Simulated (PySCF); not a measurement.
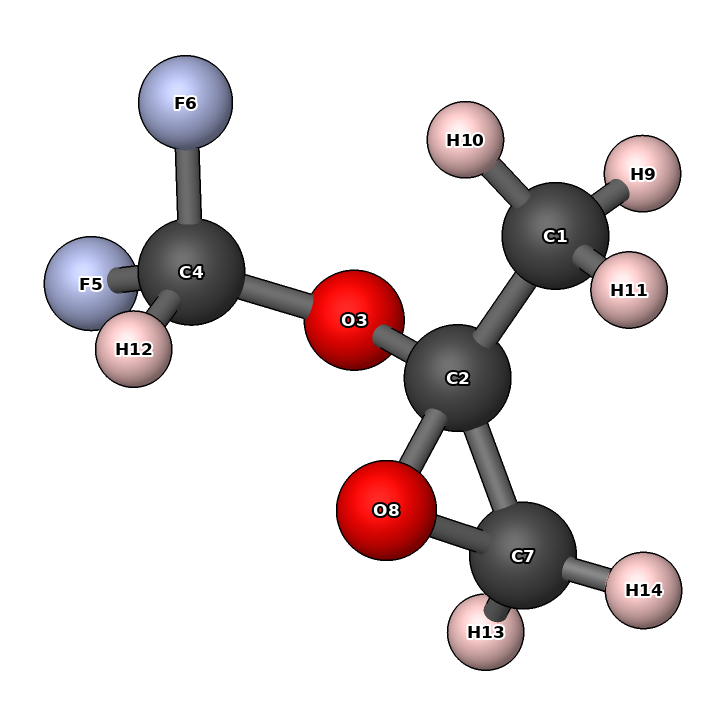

The thickness of each stick grows with its Mayer bond order. The geometry was computed by an optimisation with GFN2-xTB. No frequency run is at hand to confirm it as a minimum. Level of theory: PBE0/pcSseg-1 (PySCF 2.14.0).

List the Mayer bond orders of C1–C2, C1–H9, C1–H10, C1–H11, C2–O3, C2–C7, C2–O8, O3–C4, C4–F5, C4–F6, C4–H12, C7–O8, C7–H13, C7–H14.

```
  bond  Mayer order  length (Å)
 C1–C2         1.02       1.507
 C1–H9         0.95       1.087
C1–H10         0.94       1.088
C1–H11         0.95       1.086
 C2–O3         0.90       1.410
 C2–C7         1.03       1.466
 C2–O8         0.95       1.384
 O3–C4         1.04       1.354
 C4–F5         1.02       1.338
 C4–F6         0.96       1.361
C4–H12         0.95       1.105
 C7–O8         0.91       1.410
C7–H13         0.93       1.082
C7–H14         0.94       1.083
```

Time and hardware: the PBE0/pcSseg-1 NMR shielding run behind this (14 atoms in its input) needed 33 s of wall time on one thread (processor not recorded).
